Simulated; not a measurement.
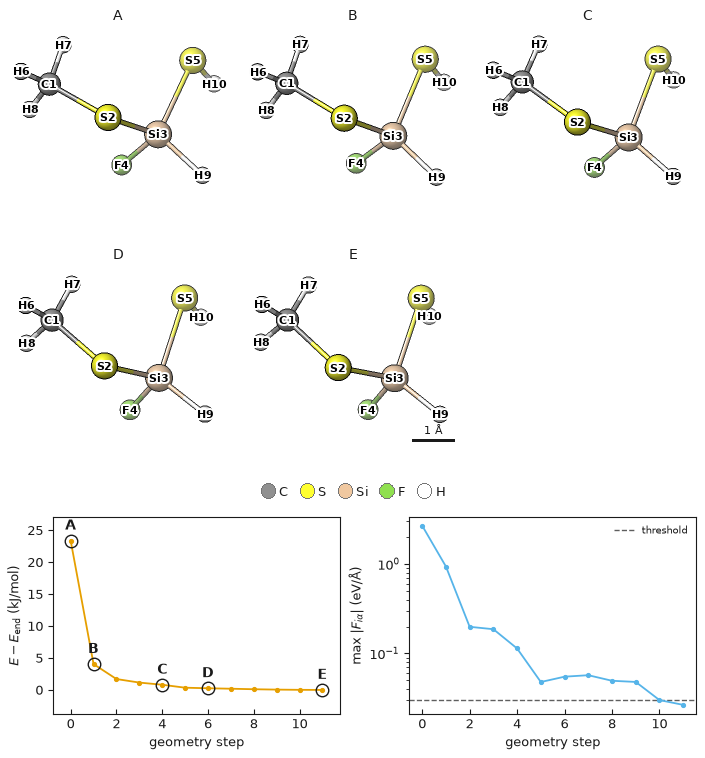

Frames of a relaxation of CH5FS2Si (coarse preliminary run), marked on the history of the run. The picture is a ball-and-stick view, seen at a tilt.

The start comes from a force field.

Level of theory: RKS PBE-D4/def2-SVP.

Input
```yaml
crystal:
  periodic: [false, false, false]
  atoms:
    - {symbol: C, position_ang: [-1.264200, -0.077600, 1.342100]}
    - {symbol: S, position_ang: [-0.044500, 1.199300, 0.991300]}
    - {symbol: Si, position_ang: [1.123100, 0.263900, -0.522000]}
    - {symbol: F, position_ang: [1.569600, -1.219000, -0.039700]}
    - {symbol: S, position_ang: [0.040100, 0.146600, -2.341200]}
    - {symbol: H, position_ang: [-1.975900, 0.358600, 2.113300]}
    - {symbol: H, position_ang: [-1.888200, -0.226700, 0.442800]}
    - {symbol: H, position_ang: [-0.826500, -0.950700, 1.672300]}
    - {symbol: H, position_ang: [2.411800, 1.038800, -0.692700]}
    - {symbol: H, position_ang: [0.937900, -0.584500, -2.963100]}
basis:
  gaussian: {orbitals: def2-SVP}
hamiltonian: {xc: pbe, dispersion: d4}
relax: {f_tol: 0.03, max_steps: 200}
```

Launched with:
```bash
dft run in.yaml --threads 4 --pin off --events-out ev --progress --plain --max-ram 10444MiB
```

Question: Describe the path.

Answer: Over 11 geometry steps the energy falls by 23.4 kJ/mol. The largest force component goes from 2.7 to 0.027 eV/Å. H10 moves most after the best rigid fit: 0.51 Å. By element the largest moves are H 0.51 Å, F 0.32 Å, S 0.29 Å, Si 0.14 Å, C 0.11 Å. Among the contacts that change: C1–H8 1.031 → 1.107 Å, S5–H10 1.314 → 1.365 Å, C1–S2 1.800 → 1.842 Å, Si3–S5 2.120 → 2.153 Å. Bond angles that change, for instance: H6–C1–H7 104.5° → 109.6°, F4–Si3–S5 110.2° → 106.0°, S2–Si3–F4 110.0° → 113.9°. Among other motions, groups turn about Si3–S5 by about 25°. From step 0 to 1: H10 moves most (0.13 Å), energy −19.3 kJ/mol. From step 1 to 4: H10 moves most (0.15 Å), energy −3.24 kJ/mol. From step 4 to 6: F4 moves most (0.17 Å), energy −0.55 kJ/mol. From step 6 to 11: H10 moves most (0.16 Å), energy −0.26 kJ/mol.

A run of the calculation behind this (10 atoms in its input) took 17 s of wall time on 4 threads of Arm Neoverse V2. The host was shared, and the program was a development build.
